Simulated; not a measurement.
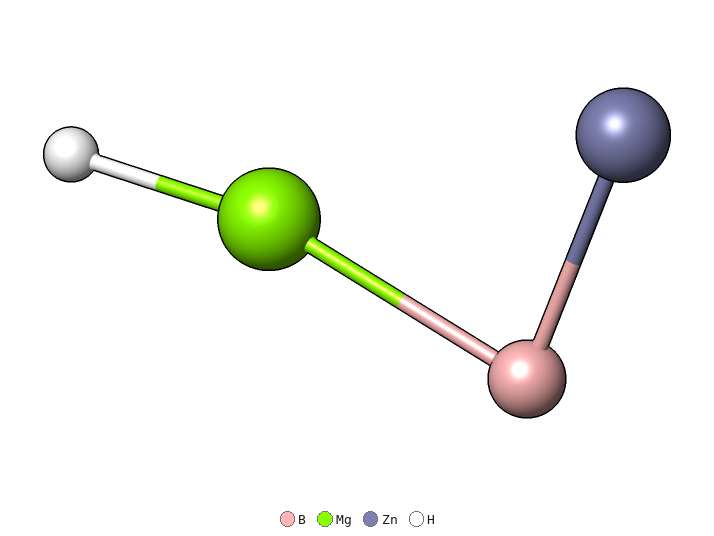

Computed geometry: PBE0-D4/def2-TZVP optimisation. No frequency run is at hand to confirm it as a minimum. Level of theory: RKS PBE0-D4/def2-TZVPP.

Predict the main results.

The species is BHMgZn.
- HOMO energy (Kohn–Sham orbital): −5.25 eV
- LUMO energy (Kohn–Sham orbital): −3.05 eV
- HOMO–LUMO gap: 2.20 eV

Cost: the PBE0-D4/def2-TZVPP run behind this (4 atoms in its input) took 3.7 s on 2 threads of Arm Neoverse N1. The host was shared with other jobs. The program was a development build.
